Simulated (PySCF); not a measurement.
```xyz
4
charge 0, multiplicity 1
O    -1.5248   -1.1702   -1.0821
Al   -0.4533   -0.4139   -0.1738
O     0.6441    0.3341    0.8325
H     1.2812    1.0276    0.6816
```

Work out the structure from the coordinates.

It has 4 atoms: 1 aluminium, 1 hydrogen and 2 oxygen (AlHO₂). Its SMILES string is `[O]=[Al][OH]`. All atoms lie on one plane. Coordination: 1 Al linear; 1 O bent.

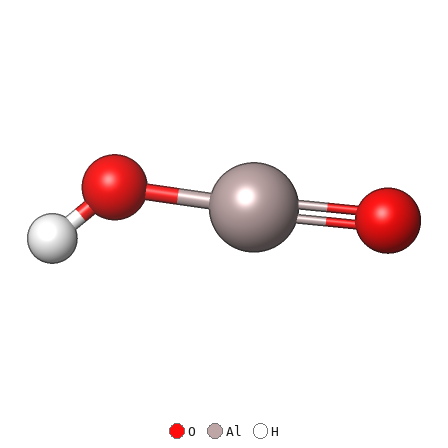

Source: calculation with PySCF.

Timing: the wB97M-V/def2-TZVPP run behind this (4 atoms in its input) took 69 s of wall time on 2 threads of AMD EPYC 9B45. The host was shared, so the time is rough.
